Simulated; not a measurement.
K8Nb8AlO24: single-point calculation (part 1 of 2)

The run: single-point calculation of K8Nb8AlO24 (defect cell, 41 atoms in the cell). Method and program: DFT, HSE06, PAW, plane waves (unnamed code).

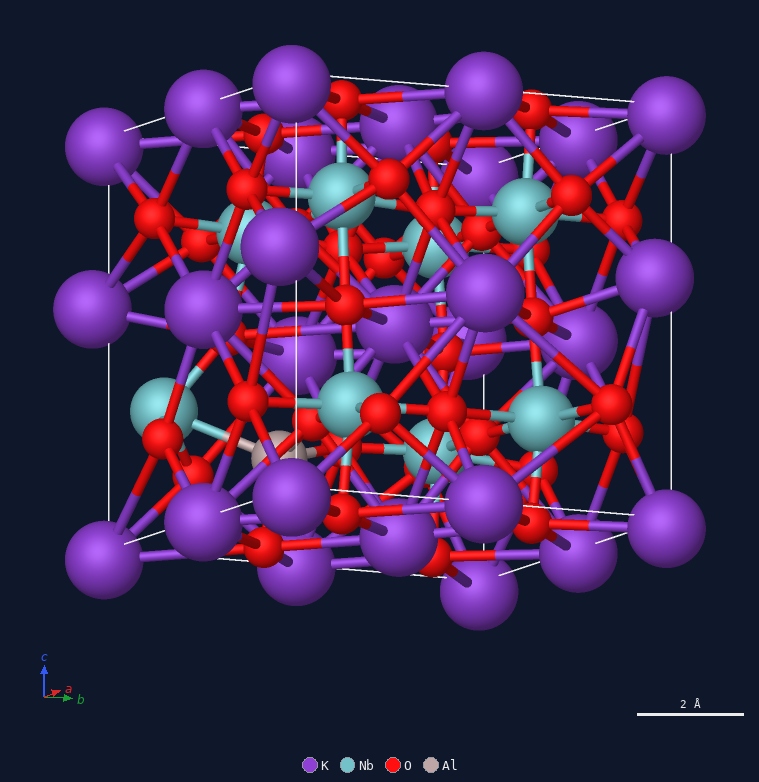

Figure 1. The structure as given in the input (ball-and-stick view of the cell of the calculation, seen at an oblique angle).

**Input**
```yaml
crystal:
  lattice:
    - [7.972960, 0.000000, 0.000000]
    - [0.000000, 7.972960, 0.000000]
    - [0.000000, 0.000000, 7.972960]
  atoms:
    - { symbol: K, position: [0.993833, 0.990978, 0.974502] }
    - { symbol: K, position: [0.970993, 0.971042, 0.583038] }
    - { symbol: K, position: [0.000687, 0.499966, 0.995494] }
    - { symbol: K, position: [0.002462, 0.503106, 0.506603] }
    - { symbol: K, position: [0.505061, 0.000098, 0.989331] }
    - { symbol: K, position: [0.504544, 0.000881, 0.503623] }
    - { symbol: K, position: [0.514212, 0.516596, 0.989880] }
    - { symbol: K, position: [0.505093, 0.510058, 0.506800] }
    - { symbol: Nb, position: [0.116169, 0.089398, 0.323006], spin: 0.125 }
    - { symbol: Nb, position: [0.253539, 0.251042, 0.748909] }
    - { symbol: Nb, position: [0.266857, 0.741651, 0.253039] }
    - { symbol: Nb, position: [0.249817, 0.747436, 0.755398] }
    - { symbol: Nb, position: [0.741746, 0.274930, 0.257434] }
    - { symbol: Nb, position: [0.748371, 0.246986, 0.759684] }
    - { symbol: Nb, position: [0.757445, 0.774842, 0.257876] }
    - { symbol: Nb, position: [0.744443, 0.739497, 0.759840] }
    - { symbol: O, position: [0.277301, 0.275347, 0.983697], spin: 0.125 }
    - { symbol: O, position: [0.208001, 0.212408, 0.501006], spin: 0.125 }
    - { symbol: O, position: [0.253382, 0.736346, 0.999837] }
    - { symbol: O, position: [0.250013, 0.772097, 0.496951] }
    - { symbol: O, position: [0.727125, 0.258132, 0.995250] }
    - { symbol: O, position: [0.774504, 0.244527, 0.492024] }
    - { symbol: O, position: [0.756593, 0.749935, 0.005363] }
    - { symbol: O, position: [0.755023, 0.753411, 0.502846] }
    - { symbol: O, position: [0.984318, 0.232697, 0.197601], spin: 0.125 }
    - { symbol: O, position: [0.995036, 0.250224, 0.764072] }
    - { symbol: O, position: [0.017527, 0.833038, 0.259201] }
    - { symbol: O, position: [0.000126, 0.734588, 0.760551] }
    - { symbol: O, position: [0.506268, 0.290429, 0.256430], spin: 0.125 }
    - { symbol: O, position: [0.497392, 0.249871, 0.719808] }
    - { symbol: O, position: [0.508789, 0.733943, 0.254041] }
    - { symbol: O, position: [0.499379, 0.745280, 0.753037] }
    - { symbol: O, position: [0.303188, 0.992323, 0.220893], spin: 0.125 }
    - { symbol: O, position: [0.249879, 0.997295, 0.762524] }
    - { symbol: O, position: [0.226593, 0.507696, 0.251798], spin: 0.125 }
    - { symbol: O, position: [0.251391, 0.497932, 0.724708] }
    - { symbol: O, position: [0.727634, 0.007733, 0.248531] }
    - { symbol: O, position: [0.736955, 0.000168, 0.759728] }
    - { symbol: O, position: [0.782835, 0.509919, 0.253467] }
    - { symbol: O, position: [0.744642, 0.497629, 0.744801] }
    - { symbol: Al, position: [0.297016, 0.306520, 0.198060], spin: 0.125 }
  symmetry: { detect: false }
kpoints:
  mp_grid: { grid: [1, 1, 1], shift: [0.25, 0.25, 0.25] }
hamiltonian:
  xc: hse06
magnetization:
  spin_polarized: true
scf:
  occupations: { method: fermi_dirac, width: 0.01 }
output:
  forces: true
  eigenvalues: true
  populations: true
  eigenstates: { kpoints: [[0.25, 0.25, 0.25]], e_range: [-6.0, 6.0], localisation: true }
```

Launch command:
```bash
dft run in.yaml --threads 8 --pin off --max-ram 13300MiB --runs-dir r --events-out ev --progress --plain
```

**Log**
```
Pseudopotentials: kind: paw
Functional definition: HSE06
  parameter a = 0.25
  parameter omega = 0.11/bohr
  exchange = pbe_x - a*pbe_x_sr(omega) + a*exact_x_sr(omega)
  correlation = pbe_c
Crystal: 41 atoms, lattice volume = 506.826 Å³
Basis set: ecut = 420 eV, 9843 PW (Γ), exchange–correlation on 108×108×108 points (8 copies of the dense FFT grid, shifted against one another)
Bands: 203, of which v1, the nominal top of the filled ones, is band 162 counted from 1 (161 counted from 0)
Symmetry: 1 space group operations
k-points: 1
Non-local potential: K, projectors of the file, l = 0: 3, l = 1: 2, l = 2: 2
Non-local potential: Nb, projectors of the file, l = 0: 3, l = 1: 2, l = 2: 2, l = 3: 1
Non-local potential: O, projectors of the file, l = 0: 2, l = 1: 2, l = 2: 1
Non-local potential: Al, projectors of the file, l = 0: 2, l = 1: 2, l = 2: 1
PAW form: soft (Blöchl's): semilocal exchange-correlation on the pseudo side does not see the compensation charge
PAW frozen core: K, regenerated for the run's functional, and the local potential with it (the file was generated under x = pbe(κ = 0.804, μ = 0.2195149727645171), c = pbe(β = 0.06672455060314922))
PAW frozen core: Nb, regenerated for the run's functional, and the local potential with it (the file was generated under x = pbe(κ = 0.804, μ = 0.2195149727645171), c = pbe(β = 0.06672455060314922))
PAW frozen core: O, regenerated for the run's functional, and the local potential with it (the file was generated under x = pbe(κ = 0.804, μ = 0.2195149727645171), c = pbe(β = 0.06672455060314922))
PAW frozen core: Al, regenerated for the run's functional, and the local potential with it (the file was generated under x = pbe(κ = 0.804, μ = 0.2195149727645171), c = pbe(β = 0.06672455060314922))
PAW one-centre angular grid: K, 110 points (default); XC on 64 Gauss nodes
PAW one-centre angular grid: Nb, 590 points (default); XC on 64 Gauss nodes
PAW one-centre angular grid: O, 110 points (default); XC on 96 Gauss nodes
PAW one-centre angular grid: Al, 110 points (default); XC on 64 Gauss nodes
Initial density: superposition of atomic densities (chi_scale 0.1, normalization cell, long waves kept (reshape's long-wave potential 0.15 eV rms))
Starting moments: Σ|m| = 1 μB on 8 of 41 sites
Initial wavefunctions: pseudopotential atomic-orbital guess
Functional: x = pbe(κ = 0.804, μ = 0.2195149727645171), c = pbe(β = 0.06672455060314922), warm-up for x = pbe(κ = 0.804, μ = 0.2195149727645171) + 0.25 (exact − pbe) at short range (hse, ω = 0.20786987370883472 Å⁻¹), c = pbe(β = 0.06672455060314922); HSE06 as pw.x's `hse` composes it (authors' and Libxc's form: `xc: wpbeh`)
iter 1 solved again at ethr=1.35e-2 eV; its pass at ethr=1.00e-1 eV (dr2=4.35e1 eV) is discarded
SCF iter   1: F=—  HF=-62924.010536 eV  |F-HF|=—  |Δ(HF+E_count)|=         —  Δρ=3.95e-2 (↑3.79e-2 ↓3.95e-2)  dr2=4.39e1  dr2_m=7.34e-2  M=0.383 μB ∫|m|=0.469 μB  β_m=0.30  ethr=1.35e-2  ⟨swp⟩=6.0  Hψ=2057  notcnv=0
preconditioner: auto → Kerker (q_TF=auto, 2.531 Å⁻¹)  [metal: Δε(μ)=0.016 eV  Ē_g=13.677 eV  σ=0.010 eV  W_gap=0.38  n_scr=146 (ndim 8)  ℏωp=25.7 eV  f_vac=0.000  D(μ)=42.65/eV (n_scr^D=484)]
spin=Collinear: Kerker preconditioning applied to the charge; magnetization (m = ρ↑ − ρ↓) channel mixes plain (no charge-response kernel on spin).
SCF iter   2: F=—  HF=-62918.053968 eV  |F-HF|=—  |Δ(HF+E_count)|=    5.96e0  Δρ=2.73e-2 (↑2.62e-2 ↓2.73e-2)  dr2=2.14e1  dr2_m=6.34e-2  M=0.686 μB ∫|m|=0.754 μB  β_m=0.30  ethr=1.35e-2  ⟨swp⟩=5.0  Hψ=836  notcnv=0  defer=8
preconditioner: auto → none  [insulator: Δε(μ)=0.034 eV  Ē_g=13.302 eV  σ=0.010 eV  W_gap=0.69  n_scr=146 (ndim 8)  ℏωp=25.7 eV  f_vac=0.000  D(μ)=26.46/eV (n_scr^D=250)]
SCF iter   3: F=—  HF=-62912.935347 eV  |F-HF|=—  |Δ(HF+E_count)|=    5.12e0  Δρ=1.32e-2 (↑1.32e-2 ↓1.16e-2)  dr2=4.37e0  dr2_m=4.20e-2  M=0.560 μB ∫|m|=0.640 μB  β_m=0.30  ethr=6.63e-3  ⟨swp⟩=7.5  Hψ=1098  notcnv=0
SCF iter   4: F=—  HF=-62912.667722 eV  |F-HF|=—  |Δ(HF+E_count)|=   2.68e-1  Δρ=9.57e-3 (↑9.57e-3 ↓7.52e-3)  dr2=2.98e0  dr2_m=4.64e-2  M=0.881 μB ∫|m|=0.941 μB  β_m=0.30  ethr=1.35e-3  ⟨swp⟩=7.0  Hψ=1021  notcnv=0  defer=4
SCF iter   5: F=—  HF=-62912.452197 eV  |F-HF|=—  |Δ(HF+E_count)|=   2.16e-1  Δρ=7.28e-3 (↑7.28e-3 ↓4.95e-3)  dr2=9.64e-1  dr2_m=5.05e-2  M=0.953 μB ∫|m|=1.026 μB  β_m=0.30  ethr=9.23e-4  ⟨swp⟩=7.0  Hψ=957  notcnv=0  defer=4
iter 6 solved again at ethr=2.91e-5 eV; its pass at ethr=2.98e-4 eV (dr2=9.40e-2 eV) is discarded
SCF iter   6: F=—  HF=-62912.380409 eV  |F-HF|=—  |Δ(HF+E_count)|=   7.18e-2  Δρ=3.64e-3 (↑3.64e-3 ↓3.40e-3)  dr2=9.48e-2  dr2_m=1.61e-2  M=0.999 μB ∫|m|=1.046 μB  β_m=0.30  ethr=2.91e-5  ⟨swp⟩=4.5  Hψ=1767  notcnv=0  defer=4
SCF iter   7: F=—  HF=-62912.414450 eV  |F-HF|=—  |Δ(HF+E_count)|=   3.40e-2  Δρ=2.03e-3 (↑2.03e-3 ↓1.57e-3)  dr2=4.11e-2  dr2_m=8.05e-3  M=1.000 μB ∫|m|=1.055 μB  β_m=0.30  ethr=2.91e-5  ⟨swp⟩=7.0  Hψ=962  notcnv=0  defer=4
Mixer restart at iter 7: flushing history
spin-set hold released at iteration 7 (site moments contracting): the magnetisation degrees of freedom join the quasi-Newton model from the next iteration; the mixer history was flushed
SCF iter   8: F=—  HF=-62912.424816 eV  |F-HF|=—  |Δ(HF+E_count)|=   1.04e-2  Δρ=2.52e-3 (↑2.52e-3 ↓1.30e-3)  dr2=8.79e-2  dr2_m=1.11e-2  M=1.000 μB ∫|m|=1.075 μB  β_m=0.26  ethr=1.27e-5  ⟨swp⟩=7.0  Hψ=1036  notcnv=0  defer=4
SCF iter   9: F=—  HF=-62912.420918 eV  |F-HF|=—  |Δ(HF+E_count)|=   3.90e-3  Δρ=1.43e-3 (↑1.43e-3 ↓1.11e-3)  dr2=3.58e-2  dr2_m=4.39e-3  M=1.000 μB ∫|m|=1.068 μB  β_m=0.23  ethr=1.27e-5  ⟨swp⟩=7.0  Hψ=972  notcnv=0  defer=4
SCF iter  10: F=—  HF=-62912.422642 eV  |F-HF|=—  |Δ(HF+E_count)|=   1.72e-3  Δρ=1.24e-3 (↑1.24e-3 ↓7.85e-4)  dr2=7.06e-3  dr2_m=3.65e-3  M=1.000 μB ∫|m|=1.080 μB  β_m=0.13  ethr=1.11e-5  ⟨swp⟩=6.0  Hψ=894  notcnv=0
SCF iter  11: F=—  HF=-62912.424586 eV  |F-HF|=—  |Δ(HF+E_count)|=   1.94e-3  Δρ=8.69e-4 (↑8.69e-4 ↓5.90e-4)  dr2=1.68e-3  dr2_m=2.03e-3  M=1.000 μB ∫|m|=1.089 μB  β_m=0.20  ethr=2.19e-6  ⟨swp⟩=6.0  Hψ=860  notcnv=0
SCF iter  12: F=—  HF=-62912.427411 eV  |F-HF|=—  |Δ(HF+E_count)|=   2.83e-3  Δρ=3.59e-4 (↑3.59e-4 ↓2.40e-4)  dr2=1.83e-4  dr2_m=3.76e-4  M=1.000 μB ∫|m|=1.119 μB  β_m=0.28  ethr=5.19e-7  ⟨swp⟩=6.5  Hψ=1066  notcnv=0  defer=1
SCF iter  13: F=—  HF=-62912.427855 eV  |F-HF|=—  |Δ(HF+E_count)|=   4.44e-4  Δρ=2.02e-4 (↑2.02e-4 ↓1.54e-4)  dr2=2.55e-4  dr2_m=1.15e-4  M=1.000 μB ∫|m|=1.137 μB  β_m=0.29  ethr=5.68e-8  ⟨swp⟩=4.0  Hψ=1005  notcnv=0
SCF iter  14: F=—  HF=-62912.427935 eV  |F-HF|=—  |Δ(HF+E_count)|=   8.00e-5  Δρ=1.32e-4 (↑1.32e-4 ↓8.13e-5)  dr2=1.44e-4  dr2_m=4.18e-5  M=1.000 μB ∫|m|=1.146 μB  β_m=0.39  ethr=5.68e-8  ⟨swp⟩=3.0  Hψ=756  notcnv=0
SCF iter  15: F=—  HF=-62912.427963 eV  |F-HF|=—  |Δ(HF+E_count)|=   2.82e-5  Δρ=4.37e-5 (↑4.37e-5 ↓3.97e-5)  dr2=1.98e-5  dr2_m=5.85e-6  M=1.000 μB ∫|m|=1.152 μB  β_m=0.41  ethr=4.46e-8  ⟨swp⟩=3.5  Hψ=749  notcnv=0
SCF iter  16: F=—  HF=-62912.427970 eV  |F-HF|=—  |Δ(HF+E_count)|=   7.25e-6  Δρ=3.29e-5 (↑3.29e-5 ↓2.69e-5)  dr2=1.83e-5  dr2_m=2.69e-6  M=1.000 μB ∫|m|=1.154 μB  β_m=0.36  ethr=6.15e-9  ⟨swp⟩=3.5  Hψ=890  notcnv=0
SCF iter  17: F=—  HF=-62912.427970 eV  |F-HF|=—  |Δ(HF+E_count)|=   2.58e-7  Δρ=1.96e-5 (↑1.79e-5 ↓1.96e-5)  dr2=3.81e-6  dr2_m=1.15e-6  M=1.000 μB ∫|m|=1.155 μB  β_m=0.34  ethr=5.68e-9  ⟨swp⟩=3.0  Hψ=735  notcnv=0
SCF iter  18: F=—  HF=-62912.427971 eV  |F-HF|=—  |Δ(HF+E_count)|=   9.25e-7  Δρ=1.36e-5 (↑1.36e-5 ↓9.41e-6)  dr2=2.08e-6  dr2_m=4.65e-7  M=1.000 μB ∫|m|=1.156 μB  β_m=0.31  ethr=1.18e-9  ⟨swp⟩=3.5  Hψ=846  notcnv=0
Initial density: handed on by an earlier stage of this run
Starting moments: Σ|m| = 1 μB on 8 of 41 sites; this step starts from the density that it was given
Initial wavefunctions: those handed on with the density
Functional: x = pbe(κ = 0.804, μ = 0.2195149727645171) + 0.25 (exact − pbe) at short range (hse, ω = 0.20786987370883472 Å⁻¹), c = pbe(β = 0.06672455060314922); HSE06 as pw.x's `hse` composes it (authors' and Libxc's form: `xc: wpbeh`)
Exchange kernel: α = 0.2500, screened, ω = 0.2079 Å⁻¹, Wigner–Seitz truncation, v(0) = 776.4164 eV·Å³, q-mesh 1×1×1, nearest image of the exchange supercell L = 7.97 Å, pair-density grid 40×40×40, without the augmentation charges, whose exchange is taken in its separable form (sized by the pseudopotential files, 54×54×54 at the most)
Frozen-core exchange: fock
preconditioner: auto → none  [insulator: Δε(μ)=0.630 eV  Ē_g=15.023 eV  σ=0.010 eV  W_gap=1.00  n_scr=146 (ndim 8)  ℏωp=25.7 eV  f_vac=0.010  D(μ)=0.00/eV (n_scr^D=0)]
SCF iter  10: F=-62931.982888 eV  HF=-62931.982931 eV  |F-HF|=4.24e-5  |Δ(HF+E_count)|=   2.53e-5  Δρ=5.50e-5 (↑5.50e-5 ↓4.28e-5)  dr2=5.67e-5  dr2_m=3.69e-6  M=1.000 μB ∫|m|=1.285 μB  ethr=4.60e-8  ⟨swp⟩=5.0  Hψ=941  notcnv=0
SCF 2 stopped early in 10 iterations: F = -62931.982888 eV  dr2 = 5.67e-5
  Residual-converged pass: ⟨swp⟩=4.0  Hψ=1102  notcnv=0  max |occ|·‖R‖ = 5.4e-6 eV (tolerance 6.7e-6 eV)  dr2=5.76e-5  dr2_m=3.71e-6  dr2_onsite=2.35e-6  max |Δocc| = 1.1e-21
  greatest PAW one-centre occupation: 1.000 electrons in one spin orbital (limit 2), on the Nb atom at site 9 (counted from 0), in its partial waves of l = 0
hybrid outer 1: dexx = +2.448e-1 eV, tail = 2.56e-4 eV
```

Time and hardware: the HSE06 single point behind this (41 atoms in its input) took 2.1 min of wall time on 8 threads of Intel Xeon Platinum 8488C. The host was shared with other jobs. The unnamed code was a development build.
